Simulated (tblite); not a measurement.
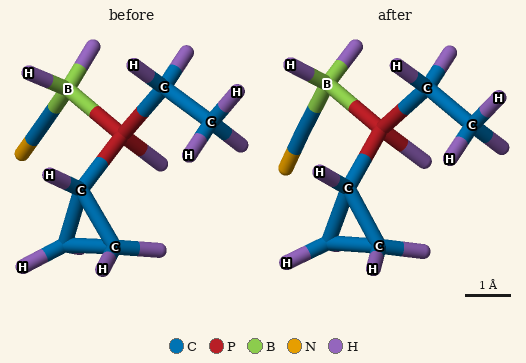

The structure of C6H13BNP before (left) and after (right) a relaxation, at one scale.

A stick model, seen from a free direction.

Method: GFN2-xTB geometry optimisation, gas phase (tblite 0.8.0). 

**Describe what moved and what it gained.**

The energy falls by 14.6 kcal/mol in 85 geometry steps. The N atom moves most after the best rigid fit: 0.41 Å. Largest moves by element: N 0.41 Å, H 0.22 Å, B 0.18 Å, P 0.17 Å, C 0.17 Å. Among the contacts that change: C–H 1.117 → 1.081 Å, C–P 1.808 → 1.840 Å, C–H 1.126 → 1.094 Å, C–C 1.520 → 1.492 Å. Among the angles between lasting bonds that change: C–P–H 110.2° → 99.6°, C–P–H 110.5° → 100.8°, H–C–H 122.8° → 113.6°. The run took 0.74 s on 1 thread of Arm Neoverse V1, on a shared host.
